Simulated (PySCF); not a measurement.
The calculation's input:

```
{"job": {"kind": "uv", "xc": "PBE0", "basis": "def2-SVPD", "ip": false, "nstates": 10}, "charge": 0, "multiplicity": 1}
Mo    -0.276399    -0.300037    -0.299586
N     -0.315596    -0.227585     2.048735
H     -1.048340    -0.909425     2.243538
H     -0.604033     0.641502     2.498547
H      0.516846    -0.553823     2.540000
C     -0.224943    -0.342296    -2.230180
O     -0.200365    -0.373659    -3.397181
N      2.064328    -0.172244    -0.124143
H      2.338123    -0.896851    -0.787053
H      2.492078    -0.420828     0.768104
H      2.512551     0.688467    -0.438552
C     -2.201376    -0.390710    -0.428269
O     -3.364333    -0.453019    -0.512012
N     -0.265171     2.048898    -0.236421
H     -0.584064     2.509916     0.616021
H     -0.962847     2.253053    -0.951500
H      0.590381     2.522300    -0.527548
C     -0.265109    -2.231539    -0.334581
O     -0.264452    -3.398680    -0.363289
```

Command:

```sh
OMP_NUM_THREADS=1 python probes_run.py task.json out
```

Geometry: PBE0-D3(BJ)/def2-SVP; core potentials replace the inner electrons of Mo.

These are results of PySCF, PBE0/def2-SVPD, SCF density, gas phase, scalar-relativistic core potentials on the heavy atoms, not measurements.

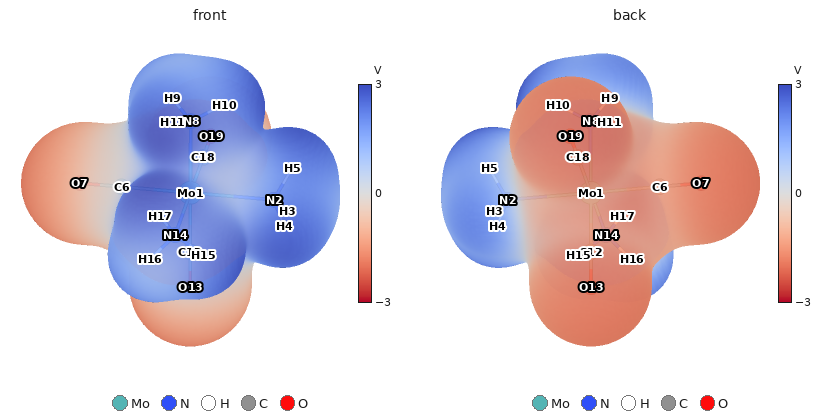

C₃H₉MoN₃O₃ (fac-Mo(NH3)3(CO)3). The electrostatic potential painted on the density surface at 0.002 e/bohr³, seen from the front and from behind; the colour scale runs from red (negative) to blue (positive).

### Where is the surface potential most negative and most positive?

The most negative region (about −1.9 V) lies over O7, O13 and O19, the most positive (about +2.7 V) over the H atoms.

### What dipole moment does the calculation give?

Its dipole moment is 12.64 D.

The TDDFT PBE0/def2-SVPD run behind this (19 atoms in its input) needed 2.3 min (wall time) on one thread of Arm Neoverse V1, with a peak memory of 1.5 GiB. The host was shared, so the time is rough.
